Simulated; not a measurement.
**TiSi: a trial structure relaxed**

Where does TiSi go from the start given, HCl type (Fmmm, No. 69)?

Method: DFT PBE, scalar-relativistic, plane waves, PAW.

### Step 1. The structure to begin with

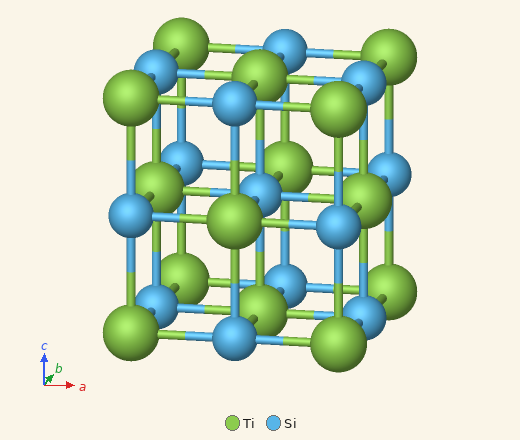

Start, viewed slightly off an axis; titanium green, silicon blue. Atoms on the faces are drawn again on the opposite ones. The cell drawn here is the conventional one.

Structure file:

```
CELL_PARAMETERS angstrom
0.00000 2.52735 2.69742
2.37618 0.00000 2.69742
2.37618 2.52735 0.00000
ATOMIC_POSITIONS crystal
Ti 0.00000 0.00000 0.00000
Si 0.50000 0.50000 0.50000
```

### Step 2. A first look at the start

input.yaml reads:

```yaml
crystal:
  lattice:
    - [0.0, 2.5273510858, 2.6974158317]
    - [2.3761824227, 0.0, 2.6974158317]
    - [2.3761824227, 2.5273510858, 0.0]
  atoms:
    - { symbol: Ti, position: [0.0, 0.0, 0.0] }
    - { symbol: Si, position: [0.5, 0.5, 0.5] }
basis:
  ecutwfc: 420
kpoints:
  mp_grid: { grid: [6, 6, 6] }
hamiltonian:
  xc: pbe
scf:
  occupations: { method: gaussian, width: 0.1 }
  lower_state_search: "off"
output:
  forces: true
  stress: true
  eigenvalues: true
```

On the command line:

```
$ dft run input.yaml --threads 1 --pin off --max-ram 2560MiB --backend cpu --events-out ev --progress --plain --runs-dir out
```

What it wrote, shortened:

```text
[...]
SCF converged after 6 iterations
Free energy (F): -3136.164654 eV
[...]
E sigma→0 (E₀):  -3136.163685 eV
Entropy (-TS):   -0.001939 eV (-0.969 meV/atom)
Fermi energy:    11.464690 eV
[...]
--- Forces (eV/Å), atoms counted from 1 ---
  atom   1  Ti     0.00000000     0.00000000    -0.00000000
  atom   2  Si     0.00000000    -0.00000000     0.00000000
[...]
--- Stress (GPa, compression-positive) ---
       22.290002       0.000000      -0.000000
        0.000000       2.958947      -0.000000
       -0.000000      -0.000000      -9.183931
  P = ⅓ Tr σ = 5.3550 GPa (53.550 kbar)
--- Band table (eV; the first three rows and the last of 46) ---
  k-point 0: bands = ["-45.3917", "-21.7520", "-21.6359", "-21.5614", "1.0859", "10.9439", "11.3927", "11.4549", "11.8087", "11.8324", "14.5765", "14.7863"]
[...]
```

It took 1.4 s on 1 thread of Arm Neoverse V1, shared host; peak memory 0.29 GiB.

The probe gives pressure 5.4 GPa, largest force 0.00 eV/Å, gap on this mesh none (metal). Stress or forces are large, so a loose relaxation on a coarse mesh comes first.

(Continued in part 2 of 3.)
